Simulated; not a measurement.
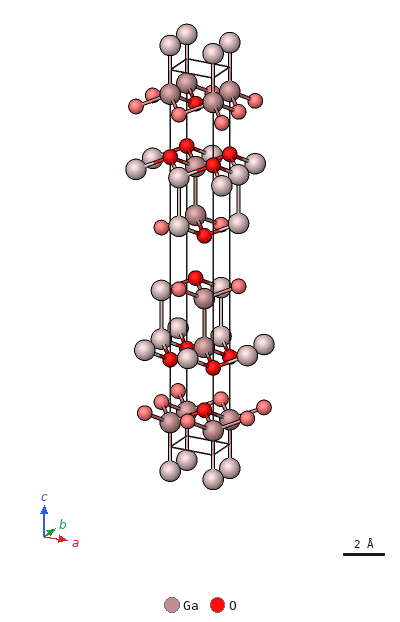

*The structure (ball-and-stick view of the cell 3 times as large as that of the calculation, set on its symmetry axes, seen slightly off an axis; neighbours outside the cell are drawn fainter).*

Near neighbours in the crystal (not all of them lie inside the picture): Ga has 1 Ga at 2.48 Å and 3 O at 1.92 Å; O has 3 Ga at 1.92 Å.

# GaO: single-point calculation

System: GaO (R-3m, 4 atoms in the cell).
Method: DFT, PBEsol, plane waves, PAW, spin-polarised.

Some settings of this run were made unusual or wrong on purpose.

**Input**
```yaml
crystal:
  lattice:
    - [1.5377171754, 0.8878014252, 6.395951034]
    - [-1.5377171754, 0.8878014252, 6.395951034]
    - [0.0, -1.7756028503, 6.395951034]
  atoms:
    - { symbol: Ga, position: [0.9354399873, 0.9354399873, 0.9354399873] }
    - { symbol: Ga, position: [0.0645600127, 0.0645600127, 0.0645600127] }
    - { symbol: O, position: [0.2313497016, 0.2313497016, 0.2313497016] }
    - { symbol: O, position: [0.7686502984, 0.7686502984, 0.7686502984] }
basis:
  ecutwfc: 420
kpoints:
  mp_grid: { grid: [12, 12, 12] }
hamiltonian:
  xc: pbesol
scf:
  occupations: { method: gaussian, width: 0.02 }
  max_iter: 75
output:
  forces: true
  eigenvalues: true
  stress: true
magnetization:
  spin_polarized: true
  initial_magnetization: 15
```

Launched with:
```bash
dft run input.yaml --threads 2 --pin off --max-ram 7168MiB --backend cpu --events-out ev --progress --plain --runs-dir out
```

**Output**
```
basis.fft_grid_basis auto: the FFT boxes are laid along the combinations [[1, 0, -1], [0, 1, -1], [0, 0, 1]] of the cell's own vectors, 3.075, 3.075 and 6.638 Å long. The dense box has 24×24×45 points. Along the cell's own vectors, as sized, it would have 45×45×45, 3.52 times as many. Of the 12 symmetry operations that the crystal satisfies within crystal.symmetry.tolerance (time reversal apart; of a slab, those that keep its plane) the dense box along the cell's own vectors carries 12, and the one as laid loses 8 of those. basis.fft_grid_basis: typed keeps the cell's own vectors: state it where this run's energies or levels are differenced outside the engine with another run's, or held beside a run that keeps those vectors.
Engine: dft, x86_64-unknown-linux-gnu
Pseudopotentials: kind: paw
Pseudopotential: Ga, paw, valence charge 13, recommended cutoff 420 eV (normal), Ga.paw
Pseudopotential: O, paw, valence charge 6, recommended cutoff 420 eV (normal), O.paw
Functional definition: PBEsol
  exchange = pbesol_x
  correlation = pbesol_c
Crystal: 4 atoms, lattice volume = 52.390 Å³
Basis set: ecut = 420 eV, 999 PW (Γ), FFT grids on a1−a3, a2−a3, a3, exchange–correlation on 48×48×90 points (8 copies of the dense FFT grid, shifted against one another)
Bands: 32, of which v1, the nominal top of the filled ones, is band 19 counted from 1 (18 counted from 0)
Symmetry: 12 space group operations
Space group: R-3m (ITA 166), of the structure as read, at distance tolerance 3.7e-5 Å
Magnetic group: BNS 166.97 (UNI 1327), of the structure as read, at distance tolerance 3.7e-5 Å
k-points: 189 of 1728
Non-local potential: Ga, projectors of the file, l = 0: 2, l = 1: 2, l = 2: 3, l = 3: 1
Non-local potential: O, projectors of the file, l = 0: 2, l = 1: 2, l = 2: 1
PAW form: soft (Blöchl's): semilocal exchange-correlation on the pseudo side does not see the compensation charge
PAW frozen core: Ga, regenerated for the run's functional, and the local potential with it (the file was generated under x = pbe(κ = 0.804, μ = 0.2195149727645171), c = pbe(β = 0.06672455060314922))
PAW frozen core: O, regenerated for the run's functional, and the local potential with it (the file was generated under x = pbe(κ = 0.804, μ = 0.2195149727645171), c = pbe(β = 0.06672455060314922))
PAW one-centre angular grid: Ga, 590 points (default); XC on 64 Gauss nodes
PAW one-centre angular grid: O, 110 points (default); XC on 64 Gauss nodes
Initial density: superposition of atomic densities (chi_scale 0.1, normalization cell, long waves 9 % of neutral atoms (reshape's long-wave potential 1.09 eV rms, cloud 1.88 Å wide))
Starting moments: Σ|m| = 15 μB on 4 of 4 sites
Initial wavefunctions: pseudopotential atomic-orbital guess
Functional: x = pbesol(κ = 0.804, μ = 0.12345679012345678), c = pbesol(β = 0.046)
SCF iter   1: F=—  HF=-8530.724668 eV  |F-HF|=—  |Δ(HF+E_count)|=         —  Δρ=3.58e-1 (↑3.38e-1 ↓3.58e-1)  dr2=4.52e1  dr2_m=5.34e1  M=15.000 μB ∫|m|=15.000 μB  β_m=1.00  ethr=3.10e-3  ⟨swp⟩=8.5  Hψ=56404  notcnv=0
preconditioner: auto → Kerker (q_TF=auto, 2.586 Å⁻¹)  [metal: Δε(μ)=0.008 eV  Ē_g=21.995 eV  σ=0.020 eV  W_gap=0.21  n_scr=16 (ndim 8)  ℏωp=30.8 eV  f_vac=0.015  D(μ)=2.46/eV (n_scr^D=28)]
spin=Collinear: Kerker preconditioning applied to the charge; magnetization (m = ρ↑ − ρ↓) channel mixes plain (no charge-response kernel on spin).
SCF iter   2: F=—  HF=-8582.628489 eV  |F-HF|=—  |Δ(HF+E_count)|=         —  Δρ=2.22e-1 (↑1.81e-1 ↓2.22e-1)  dr2=4.63e0  dr2_m=1.87e1  M=1.005 μB ∫|m|=1.634 μB  β_m=0.30  ethr=3.10e-3  ⟨swp⟩=3.0  Hψ=30652  notcnv=0  defer=863
Mixer restart at iter 2: flushing history
SCF iter   3: F=—  HF=-8594.018950 eV  |F-HF|=—  |Δ(HF+E_count)|=    1.14e1  Δρ=1.73e-1 (↑1.43e-1 ↓1.73e-1)  dr2=2.94e0  dr2_m=1.16e1  M=0.256 μB ∫|m|=1.001 μB  β_m=0.30  ethr=3.10e-3  ⟨swp⟩=2.2  Hψ=20497  notcnv=0  defer=1118
SCF iter   4: F=—  HF=-8600.680342 eV  |F-HF|=—  |Δ(HF+E_count)|=    6.66e0  Δρ=1.37e-1 (↑1.37e-1 ↓9.67e-2)  dr2=2.00e0  dr2_m=6.35e0  M=0.140 μB ∫|m|=0.743 μB  β_m=0.30  ethr=3.10e-3  ⟨swp⟩=2.8  Hψ=24137  notcnv=0  defer=1270
SCF iter   5: F=—  HF=-8605.038636 eV  |F-HF|=—  |Δ(HF+E_count)|=    4.36e0  Δρ=9.87e-2 (↑9.87e-2 ↓7.43e-2)  dr2=1.13e0  dr2_m=3.50e0  M=0.032 μB ∫|m|=0.579 μB  β_m=0.30  ethr=3.10e-3  ⟨swp⟩=2.0  Hψ=19128  notcnv=0  defer=1302
SCF iter   6: F=—  HF=-8606.957004 eV  |F-HF|=—  |Δ(HF+E_count)|=    1.92e0  Δρ=6.47e-2 (↑6.47e-2 ↓6.12e-2)  dr2=1.99e-1  dr2_m=1.88e0  M=0.003 μB ∫|m|=0.454 μB  β_m=0.30  ethr=2.96e-3  ⟨swp⟩=2.3  Hψ=16520  notcnv=0  defer=1304
SCF iter   7: F=—  HF=-8607.962611 eV  |F-HF|=—  |Δ(HF+E_count)|=    1.01e0  Δρ=4.81e-2 (↑4.81e-2 ↓4.46e-2)  dr2=1.02e-1  dr2_m=1.02e0  M=0.000 μB ∫|m|=0.358 μB  β_m=0.30  ethr=5.24e-4  ⟨swp⟩=2.1  Hψ=18976  notcnv=0  defer=1340
Mixer restart at iter 7: flushing history
spin-set hold released at iteration 7 (site moments contracting): the magnetisation degrees of freedom join the quasi-Newton model from the next iteration; the mixer history was flushed
SCF iter   8: F=—  HF=-8608.447785 eV  |F-HF|=—  |Δ(HF+E_count)|=   4.85e-1  Δρ=3.46e-2 (↑3.46e-2 ↓3.38e-2)  dr2=6.40e-2  dr2_m=5.52e-1  M=0.000 μB ∫|m|=0.283 μB  β_m=0.65  ethr=2.67e-4  ⟨swp⟩=2.1  Hψ=14801  notcnv=0  defer=1340
SCF iter   9: F=—  HF=-8608.923189 eV  |F-HF|=—  |Δ(HF+E_count)|=   4.75e-1  Δρ=4.07e-3 (↑4.07e-3 ↓2.06e-3)  dr2=2.26e-2  dr2_m=3.71e-3  M=0.000 μB ∫|m|=0.055 μB  β_m=0.74  ethr=1.68e-4  ⟨swp⟩=2.8  Hψ=22159  notcnv=0  defer=1340
SCF iter  10: F=—  HF=-8608.924072 eV  |F-HF|=—  |Δ(HF+E_count)|=   8.83e-4  Δρ=1.98e-3 (↑1.04e-3 ↓1.98e-3)  dr2=1.00e-2  dr2_m=6.27e-4  M=0.000 μB ∫|m|=0.024 μB  β_m=0.87  ethr=5.95e-5  ⟨swp⟩=2.1  Hψ=17290  notcnv=0  defer=1346
SCF iter  11: F=—  HF=-8608.923897 eV  |F-HF|=—  |Δ(HF+E_count)|=   1.75e-4  Δρ=7.73e-4 (↑6.26e-4 ↓7.73e-4)  dr2=4.15e-3  dr2_m=1.15e-5  M=0.000 μB ∫|m|=0.002 μB  β_m=0.82  ethr=2.64e-5  ⟨swp⟩=2.5  Hψ=20987  notcnv=0  defer=1346
SCF iter  12: F=—  HF=-8608.923258 eV  |F-HF|=—  |Δ(HF+E_count)|=   6.40e-4  Δρ=6.36e-4 (↑3.80e-4 ↓6.36e-4)  dr2=1.22e-3  dr2_m=5.30e-5  M=0.000 μB ∫|m|=0.006 μB  β_m=0.80  ethr=1.09e-5  ⟨swp⟩=2.0  Hψ=20865  notcnv=0  defer=1346
SCF iter  13: F=—  HF=-8608.923043 eV  |F-HF|=—  |Δ(HF+E_count)|=   2.14e-4  Δρ=3.94e-4 (↑3.94e-4 ↓1.95e-4)  dr2=1.88e-4  dr2_m=3.17e-5  M=0.000 μB ∫|m|=0.005 μB  β_m=0.83  ethr=3.21e-6  ⟨swp⟩=2.0  Hψ=21162  notcnv=0  defer=1345
SCF iter  14: F=—  HF=-8608.923009 eV  |F-HF|=—  |Δ(HF+E_count)|=   3.42e-5  Δρ=3.77e-5 (↑2.82e-5 ↓3.77e-5)  dr2=6.87e-7  dr2_m=2.98e-7  M=0.000 μB ∫|m|=0.001 μB  β_m=0.91  ethr=4.95e-7  ⟨swp⟩=2.1  Hψ=19194  notcnv=0  defer=1345
SCF iter  15: F=—  HF=-8608.923019 eV  |F-HF|=—  |Δ(HF+E_count)|=   9.67e-6  Δρ=6.15e-6 (↑6.15e-6 ↓5.12e-6)  dr2=6.21e-8  dr2_m=1.19e-9  M=0.000 μB ∫|m|=0.000 μB  β_m=0.96  ethr=2.63e-10  ⟨swp⟩=8.4  Hψ=61314  notcnv=0
SCF iter  16: F=—  HF=-8608.923019 eV  |F-HF|=—  |Δ(HF+E_count)|=   4.14e-8  Δρ=1.53e-6 (↑1.52e-6 ↓1.53e-6)  dr2=5.38e-9  dr2_m=4.93e-11  M=0.000 μB ∫|m|=0.000 μB  β_m=0.98  ethr=1.63e-10  ⟨swp⟩=3.1  Hψ=28771  notcnv=0
SCF iter  17: F=-8608.923019 eV  HF=-8608.923019 eV  |F-HF|=8.19e-11  |Δ(HF+E_count)|=   4.47e-9  Δρ=5.15e-7 (↑5.15e-7 ↓4.64e-7)  dr2=2.83e-10  dr2_m=2.91e-11  M=0.000 μB ∫|m|=0.000 μB  ethr=1.42e-11  ⟨swp⟩=3.9  Hψ=34284  notcnv=0
SCF 1 converged in 17 iterations: F = -8608.923019 eV  dr2 = 2.83e-10
  greatest PAW one-centre occupation: 0.996 electrons in one spin orbital (limit 2), on the Ga atom at site 1 (counted from 0), in its partial waves of l = 2
```

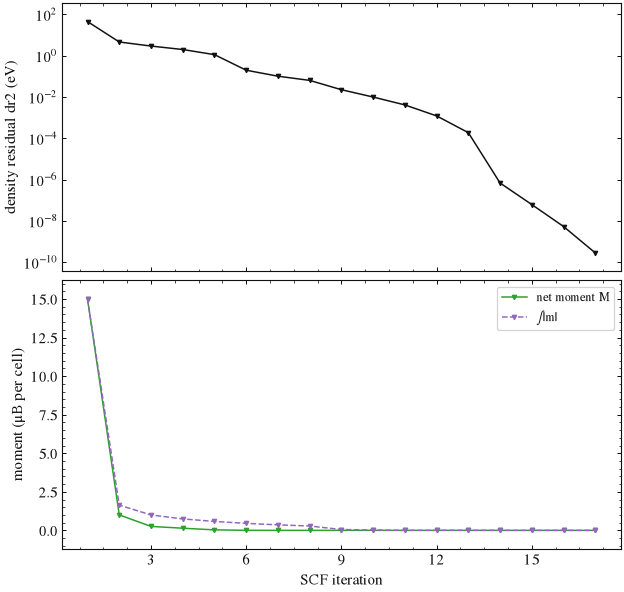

*Convergence of the self-consistent field: density residual dr2 and magnetic moment against the SCF iteration.*

The residual falls at every step. The net moment goes from 15.0 to 0.0 μB per cell, and ∫|m| falls to zero.

```
WARN: the starting moments were not kept: the SCF closed with an absolute magnetisation of 5.5e-6 μB, where they sum to 15 μB in size (4 sites). That is at most 0.1 of that sum. Measured as dr2_m measures the in/out step, that magnetisation stands 7.2e-12 eV from none, at or under the dr2_threshold of 1.0e-7 eV: it is no larger than a step whose dr2_m would equal this threshold. The system may hold no moment; this SCF shows only that its start led to no more than that. To try another start: raise the starting moments (crystal.atoms[].spin, magnetization.per_species, magnetization.initial_magnetization, or on a non-collinear deck that types none of these the spinor_matrix: blocks that start its atoms; where the total moment is fixed, keep their sum and leave initial_magnetization as it is; typed ones take the place of any that the run laid by itself, positive ones on a crystal's lanthanoids without a Hubbard term where scf.initial_density.shell_occupations: [] is typed) or, if the notice of its spin-set hold's release reads "site moments contracting" or "site moments show no strong build", lengthen the hold (scf.mixing.spin_hold: { on: { confirm: 4 } }). Each may lead to a state that holds a moment. A second SCF, from the converged charge density, with the starting moments and any scf.initial_density.shell_occupations laid on it anew, would have followed, and was not run: the deck does not ask for one (magnetization.retry_lost_moments is false, the default). To let it run, set magnetization.retry_lost_moments: true and run the deck again, where that key's refused combinations let it; where memory then withholds it, that run's warning says so.
SCF converged after 17 iterations
Magnetization: 0.0000 μB (19.0000 up, 19.0000 down)
Absolute magnetization: 0.0000 μB (∫|ρ↑−ρ↓|, with the PAW one-centre terms)
Spin contamination: 0.0000 ħ² per cell (⟨S²⟩ above its minimum at these occupations)
Per-site moments (μB) at R_I (Å): [(-8.144317692444366e-8, 0.7900643411313822), (-8.144317698844973e-8, 0.790064341131382), (1.2191967032961072e-6, 0.7900643411313822), (1.2191967031708848e-6, 0.790064341131382)]
Free energy (F): -8608.923019 eV
Harris-Foulkes:  -8608.923019 eV  (|F-HF|=8.19e-11)
Internal energy: -8608.923019 eV  (E = F + TS)
E sigma→0 (E₀):  -8608.923019 eV
Fermi energy:    7.978931 eV
--- Per-component energies (eV) ---
  E_band       = -113.633275
  E_kinetic    = 580.453888
  E_local      = -4597.085637  (includes V_loc(G=0)·N_el)
  E_nonlocal   = 955.603109
  E_hartree    = 2077.229113
  E_xc         = -281.026062
  E_vxc        = -301.224654  (∫ρ·V_xc dr)
  E_paw        = -4210.722992  (= ΣΔE_a)
  E_vpaw       = -905.842585  (= ΣTr[D̂ρ^β])
  E_aug_tail   = 0.004625  (compensation charges beyond the density's cutoff)
  E_ewald      = -3135.175596
  E_core_change = 1.796531  (= ΣΔE_core)
  E_smearing   = -0.000000  (= −TS)
  E_closure    = -0.000000  (closes the sum)
  Σ components = -8608.923019   (vs F -8608.923019, Δ=0.00e0)
--- Forces (eV/Å), atoms counted from 1 ---
  atom   1  Ga     0.00000000    -0.00000000    -0.00004539
  atom   2  Ga     0.00000000     0.00000000     0.00004539
  atom   3  O      0.00000000     0.00000000     0.00052470
  atom   4  O      0.00000000    -0.00000000    -0.00052470
  max |Σ_I F_I| component: 1.08e-19 eV/Å
--- Stress (GPa, compression-positive) ---
       -0.020050      -0.000000       0.000000
        0.000000      -0.020050       0.000000
        0.000000       0.000000       0.038285
  P = ⅓ Tr σ = -0.0006 GPa (-0.006 kbar)
--- Band table (eV; the first three rows and the last of 378) ---
  k-point 0 ↑: bands = ["-11.6487", "-11.3305", "-6.4205", "-6.4205", "-6.4068", "-6.4068", "-6.3190", "-6.1304", "-6.1304", "-5.9951", "-5.9951", "-5.8502", "0.3642", "4.2958", "5.1563", "5.1563", "5.2416", "5.2416", "5.9414", "9.6687", "11.9228", "16.9625", "17.7258", "17.7258", "19.8039", "19.8039", "20.0879", "22.6548", "24.4386", "24.4386", "24.8084", "26.2510"]
  k-point 1 ↑: bands = ["-11.6029", "-11.2960", "-6.4091", "-6.4048", "-6.4038", "-6.3925", "-6.2963", "-6.1382", "-6.1307", "-6.0065", "-5.9968", "-5.8289", "0.4732", "4.0720", "4.7031", "5.0430", "5.0745", "5.1646", "6.2879", "9.9611", "12.1861", "16.7597", "17.0408", "17.6776", "19.1650", "19.9472", "20.1167", "23.2384", "23.2948", "24.4626", "24.6270", "26.3535"]
  k-point 2 ↑: bands = ["-11.4768", "-11.2025", "-6.3985", "-6.3602", "-6.3599", "-6.3532", "-6.2429", "-6.1499", "-6.1290", "-6.0258", "-6.0009", "-5.7792", "0.7663", "3.3573", "3.8248", "4.8587", "4.9568", "4.9603", "6.7081", "10.6165", "12.7866", "15.1364", "17.0163", "17.5369", "18.0887", "20.1779", "20.3060", "21.3753", "22.8242", "24.7511", "25.8884", "26.8895"]
  k-point 188 ↓: bands = ["-11.5774", "-11.4069", "-6.4189", "-6.4189", "-6.4092", "-6.4092", "-6.2592", "-6.1309", "-6.1309", "-5.9937", "-5.9937", "-5.9351", "0.7055", "3.3107", "5.1245", "5.1245", "5.2720", "5.2720", "7.4894", "8.4657", "12.1624", "16.5550", "17.8918", "17.8918", "19.5486", "19.5486", "21.8437", "22.5462", "24.4419", "24.4419", "24.5900", "25.7348"]
```

**Outcome**

```tsv
quantity	value
outcome	converged
space group (tolerance 0.01 Å)	R-3m (166)
electrons treated	38
free energy	−8608.9230 eV
Fermi energy	7.979 eV
gap on the k-point mesh	0.97 eV
net moment of the cell	0.00 μB
integrated absolute moment	0.00 μB
pressure	0.00 GPa
largest force (length of the vector)	0.001 eV/Å
hardware	2 threads of Intel Xeon (Granite Rapids), 32 GiB of memory available, shared host
wall time	13 s (CPU time 26 s)
peak memory	0.7 GiB
```

This input holds a deliberate fault: an impossible spin (`magnetization`). The run converged; whether the setting changed the result can't be told without a sound run beside it. Warnings of the run: some starting moments were not kept.
